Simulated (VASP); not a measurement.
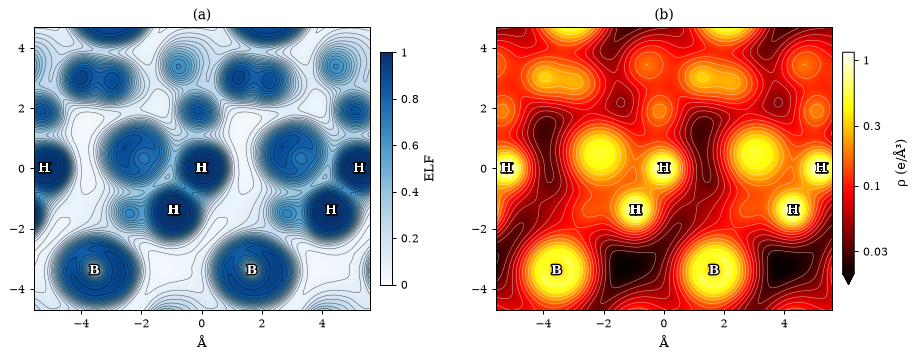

The picture shows: BH$_{3}$ (amorphous cell). (a) electron localisation function; (b) valence charge density (pseudo) on the (101̄) plane of the calculation cell.

Not relaxed (largest force 1.6 eV/Å); computed pressure about −17 GPa in this cell.

The calculation used VASP Kohn-Sham DFT of a periodic cell, PBE, VASP PAW PBE potentials, recommended (VASP 6.6.1).

The density is the valence pseudo-density of a PAW calculation; it isn't the true density close to the nuclei.

**What do the fields say about this system?**

Atoms in the plane: H and B. Atoms just off the plane (H, 0.5 Å away and B, 0.5 Å away) can leave unmarked features too. H–H (1.68 Å): ρ is about 0.23 e/Å³ halfway; the ELF is about 0.65 at the midpoint. Between the atoms the lowest density in this plane is 0.02 e/Å³.

Time and hardware: the PBE single point behind this (16 atoms in its input) took 38 s of wall time on one MPI rank of Intel Xeon 6975P-C (Granite Rapids). Command: `mpirun -np 1 vasp_std > vasp.out`. The host was shared with other jobs, which can slow a run.
